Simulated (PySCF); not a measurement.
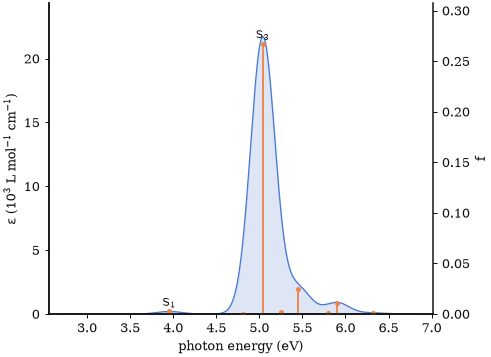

Computed absorption of C₄H₆BrNSi, SMILES C/N=C\C#C[SiH2]Br. Vertical TDDFT excitations, B3LYP/def2-SVPD in PySCF, at a GFN2-xTB geometry (no frequency check), gas phase. The lowest 8 singlet states are shown; each is broadened by a Gaussian of 1/e half-width 0.20 eV. Sticks give oscillator strengths (right axis).

Where is the lowest singlet, and is it bright?

Answer. S1 lies at 3.96 eV (313 nm) with f = 0.002, mainly HOMO → LUMO (97 %); it is dark or nearly so.

Does any vertical transition fall in the visible?

Answer. No singlet lies below 3.1 eV (beyond 400 nm), so at this level no vertical transition falls in the visible.

Known limits of this run: the tight-binding geometry is rougher than a DFT one and adds to the error; spin-orbit coupling is left out, and with Br it can shift these levels and split any degenerate set; core orbitals are frozen in the response.

Run time: the TDDFT B3LYP/def2-SVPD run behind this (13 atoms in its input) took 75 s of wall time on one thread of Arm Neoverse N1, with a peak memory of 0.83 GiB. The host was shared with other jobs, which can slow a run.
